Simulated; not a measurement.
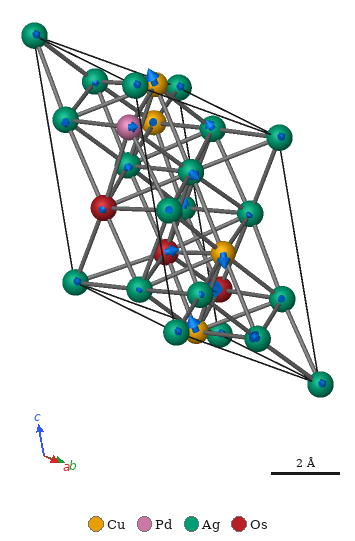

A relaxation of solid Cu3Ag13Os3Pd (a generated structure, set up in P1) (coarse preliminary run). The starting structure is drawn; blue arrows show the displacements (the part carried along by the change of the cell is left out), magnified 20 times.

A ball-and-stick model of the cell of the calculation, seen from a free direction.

Case: elements placed on the fcc lattice with like neighbours, relaxed further on a centred mesh.

Method: DFT PBEsol, scalar-relativistic, plane waves, PAW. (plane-wave cutoff 420 eV; k-point mesh 4 × 4 × 3; occupations gaussian; smearing width 0.1 eV; no spin polarisation; cell and atoms relaxed; force threshold 0.04 eV/Å; at most 25 steps)

What happened in the run?

Answer. The largest move relative to the cell is that of an Os atom, 0.037 Å roughly along −a. By element the largest moves are Os 0.037 Å, Cu 0.029 Å, Ag 0.021 Å, Pd 0.015 Å. The drawn cell changes at constant volume: a 7.406 → 7.367 Å (−0.5 %), b 7.216 → 7.231 Å (+0.2 %), c 7.427 → 7.437 Å (+0.1 %), α 106.1° → 105.8°, β 107.4° → 107.1°, γ 114.3° → 114.6°. Some distances before and after: Ag–Cu 2.845 → 2.798 Å, Ag–Cu 2.758 → 2.721 Å, Ag–Cu 2.784 → 2.822 Å, Ag–Os 2.829 → 2.794 Å. The space group stays P1 (No. 1). After 2 accepted moves (3 points after the start) the energy has fallen by 1.2 meV per atom. The largest force component goes from 0.23 to 0.026 eV/Å. Pressure: −0.05 GPa at the start and −0.01 GPa at the end. The SCF was repeated once at an unchanged geometry on a basis and grid sized afresh for the cell, which shifted the energy by less than 0.05 meV per atom at most.

Cost: the PBEsol cell relaxation behind this (20 atoms in its input) took 3.8 min of wall time on 4 threads of Intel Xeon Platinum 8488C (Sapphire Rapids), with a peak memory of 2.5 GiB. The command was `dft run input.yaml --threads 4 --pin off --max-ram 9216MiB --backend cpu --events-out ev --progress --plain --runs-dir out`. The host was shared, and the program was a development build.
